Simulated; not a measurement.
**BF$_{2}$HO: density, localisation and related maps**

The calculation's input:

```
crystal:
  periodic: [false, false, false]
  atoms:
    - { symbol: B, position_ang: [0.0, 0.0, 0.0] }
    - { symbol: F, position_ang: [0.0, 0.0, 1.32] }
    - { symbol: O, position_ang: [1.2211, 0.0, -0.705] }
    - { symbol: H, position_ang: [1.5209, -0.9519, -0.8599] }
    - { symbol: F, position_ang: [-1.1431, 0.0, -0.66] }
basis:
  gaussian: { orbitals: def2-SVP }
hamiltonian:
  xc: pbe
  dispersion: d4
relax:
  f_tol: 0.02
  max_steps: 40
output:
  orbitals: {}
```

Launched as:

```sh
dft run input.yaml --threads 1 --pin off --max-ram 2048MiB --backend cpu --events-out ev --progress --plain --runs-dir out
```

The fields are those of the run's last geometry, not of the input's.

Computed with RKS PBE-D4/def2-SVP.

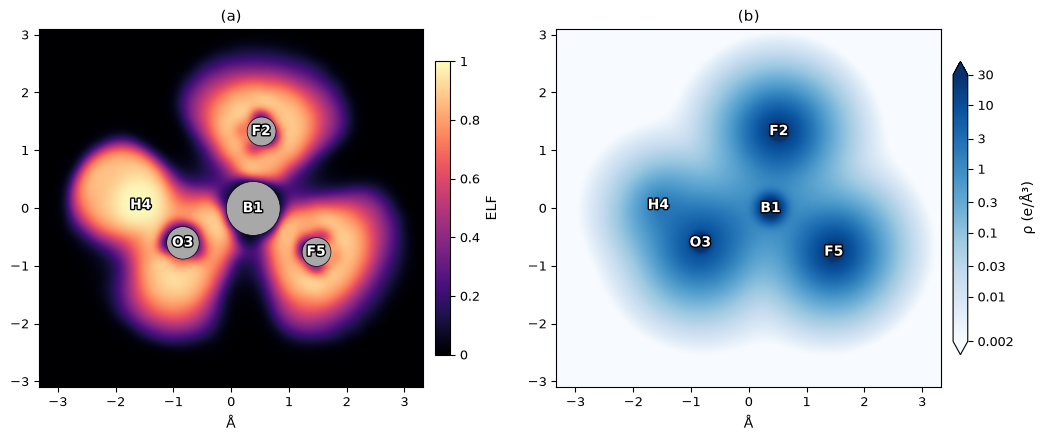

Figure 1. (a) electron localisation function; (b) total electron density on the molecular plane. Grey discs cover the atomic cores in the ELF map.

> Describe what can be read from this map.

The plane passes through B, F, O and H nuclei. B–F (1.33 Å): ρ is about 2.2 e/Å³ halfway; the ELF peaks at about 0.85 between the atoms; a polar covalent bond. B–O (1.35 Å): ρ at the midpoint is about 2.2 e/Å³; the ELF peaks at about 0.90 between the atoms; a polar covalent bond. O–H (0.97 Å): ρ is about 3.6 e/Å³ halfway; the ELF climbs to about 1 towards the hydrogen, as it does in any bond to H: an ordinary covalent bond to hydrogen. The ELF also peaks beside F5, O3 and F2, away from the bonds: lone-pair regions.

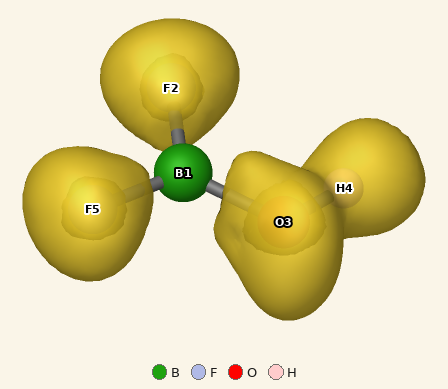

Figure 2. Isosurface of the electron localisation function at 0.75 (yellow), seen at an oblique angle. Core shells and regions of very low density are left out.

> Describe the localisation domains.

The ELF exceeds this value in two regions on F in which the atom's valence shell and bonds are merged and one joined region spread over several atoms (H, O), in which their bonds and any lone pairs are merged.

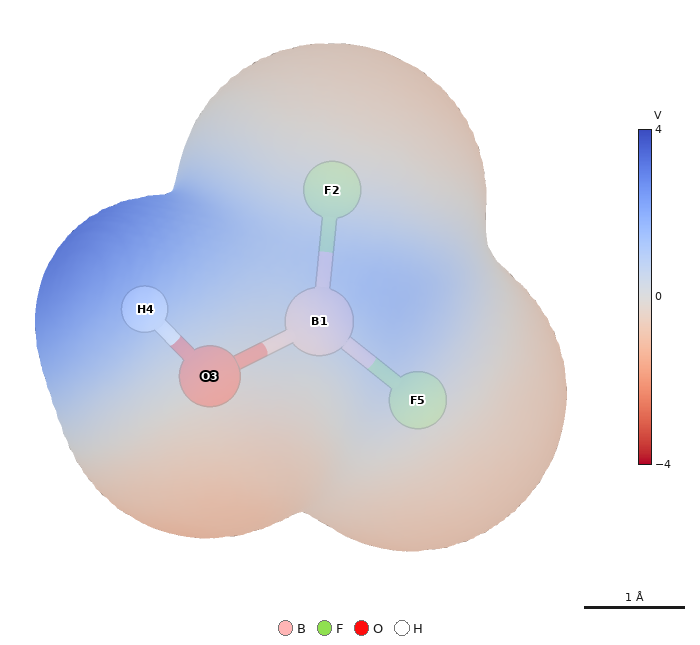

Figure 3. The molecular electrostatic potential painted on the density surface at 0.002 e/bohr³, seen at a tilt; the colour scale runs from red (negative) to blue (positive).

> Where is the surface potential most negative and most positive?

The most negative region (about −1.0 V) lies over O3, the most positive (about +3.0 V) over H4. O3 is a likely acceptor of a hydrogen bond.

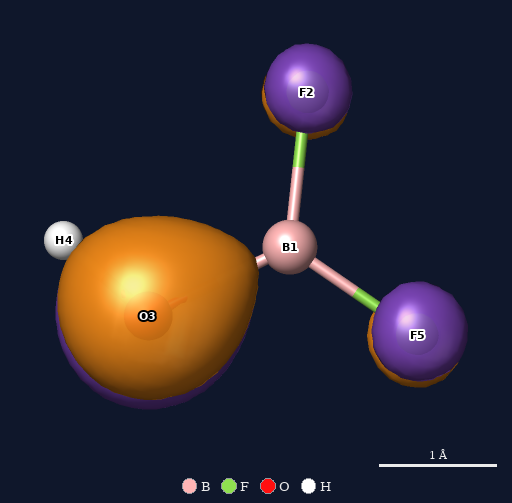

Figure 4. The HOMO at ±0.2 Å⁻³ᐟ² (orange and purple are the two phases), seen across its widest extent.

> Where does this orbital lie, and at what energy?

By Hirshfeld shares it lies mainly on O3 (about 70 %), F5 (about 10 %) and F2 (about 5 %); it changes sign across the molecular plane (π type); π-antibonding (a node) across B1–F5. Its energy is −8.55 eV.

Cost: the PBE-D4/def2-SVP relaxation behind this (5 atoms in its input) took 16 s of wall time on one thread of Arm Neoverse V2, with a peak memory of 0.1 GiB. The host was shared, and the program was a development build.
